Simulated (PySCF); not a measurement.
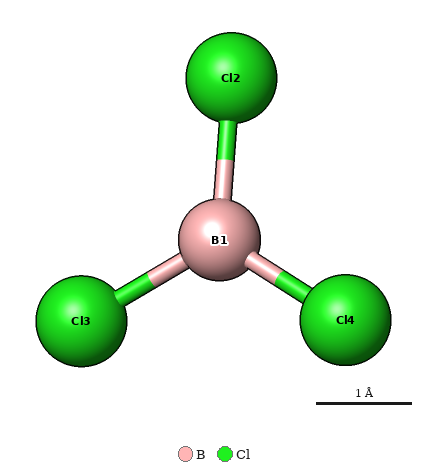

The structure as given in the input (ball-and-stick view, seen at a tilt; atoms are numbered from 1 in the order of the input). Bond lengths as drawn: B–Cl 1.74 Å.

# Frequency calculation of BCl$_{3}$

BCl$_{3}$, computed with RKS PBE0-D4/def2-TZVP, density fitting (PySCF 2.14.0).

The geometry comes from this level: PBE0-D4/def2-TZVP.

Input file
```python
import json, numpy as np
from pyscf import gto, scf, dft, mp, cc
EV, BOHR = 27.211386245988, 0.529177210903
mol = gto.M(atom="""
B 0.011659 0.742808 -0.651403
Cl 1.639092 0.147743 -0.530230
Cl -1.071471 0.075120 -1.833990
Cl -0.532683 2.005551 0.410036
""", basis="def2-tzvp", charge=0, spin=0, max_memory=8670, verbose=0)
def mean_field(mol, dm=None):
    mf = dft.RKS(mol, xc="pbe0").density_fit()
    mf.conv_tol = 1e-9; mf.grids.level = 4
    mf.kernel(dm0=dm)
    if not mf.converged: mf = mf.newton().run(mf.mo_coeff, mf.mo_occ)
    assert mf.converged
    return mf
def d4(mol):
    from pyscf.dispersion.dftd4 import DFTD4Dispersion
    real = gto.M(atom=[(mol.atom_pure_symbol(i), mol.atom_coord(i)) for i in range(4)], unit='B', charge=mol.charge, spin=None, basis='def2-svp', verbose=0)
    r = DFTD4Dispersion(real, xc="pbe0", atm=True).get_dispersion(grad=True); return r["energy"], r["gradient"]
def energy_and_gradient(mol, dm=None):
    mf = mean_field(mol, dm); e, g = d4(mol)
    return mf, (mf.e_tot + e) * EV, (mf.nuc_grad_method().kernel()[:4] + g) * EV / BOHR
out = {}
from pyscf.hessian import thermo
mf = mean_field(mol); n = mol.natm; h = mf.Hessian().kernel(); x0 = mol.atom_coords()
for i in range(n):
    for a in range(3):
        g = []
        for s in (1, -1):
            x = x0.copy(); x[i, a] += s * 0.005; g.append(d4(mol.set_geom_(x, unit='B', inplace=False))[1])
        h[i, :, a, :] += (g[0] - g[1]) / 0.01
for i in range(n): h[i, i] -= h[i].sum(0)  # translational sum rule: the analytic Hessian lacks the grid's response
w = thermo.harmonic_analysis(mol, h, imaginary_freq=False)['freq_wavenumber']; r = w[w > 0] * 1.239842e-4; T = [298.15, 498.15, 698.15, 898.15]
print("Vibrations: " + " ".join(f"{a:.2f}" for a in w) + f" cm⁻¹, zero-point energy {r.sum() / 2:.6f} eV")
A = [r.sum() / 2 + 8.617333e-5 * t * np.log(1 - np.exp(-r / 8.617333e-5 / t)).sum() for t in T]
out.update(energy=(mf.e_tot + d4(mol)[0]) * EV, converged=True, hessian=(h.transpose(0, 2, 1, 3).reshape(3 * n, -1) * EV / BOHR**2).round(5).tolist(), temperatures=T, free_energy=A)
out['s2'] = mf.spin_square()[0]; out['nelec'] = mol.nelec
print(f"Total energy {out['energy']:.6f} eV, <S^2> {out['s2']:.4f}")
json.dump(out, open("out.json", "w"), default=float)
```

Hardware: 4 threads of Arm Neoverse V2, 23 GiB of memory available, shared host.

Run as:
```bash
OMP_NUM_THREADS=4 python run.py
```

Log
```
Vibrations: 252.60 252.61 457.43 476.24 976.31 976.40 cm⁻¹, zero-point energy 0.210252 eV
Total energy -38235.811698 eV, <S^2> 0.0000
```

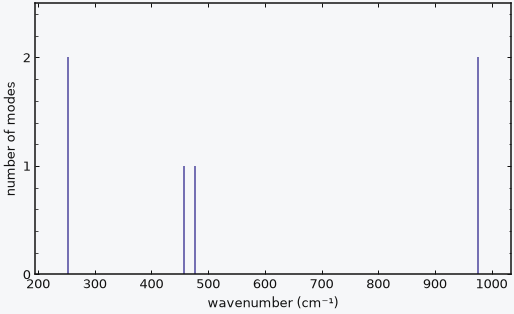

Harmonic vibrational wavenumbers from the force constants; neighbouring modes closer than 3 cm⁻¹ are counted in one stick. 6 modes from 253 to 976 cm⁻¹, none imaginary.

Key numbers

```json
{"quantity": "outcome", "value": "converged"}
{"quantity": "total energy", "value": "−38235.8117 eV"}
{"quantity": "wall time", "value": "70 s (CPU time 4.2 min)"}
{"quantity": "peak memory", "value": "1.9 GiB"}
```
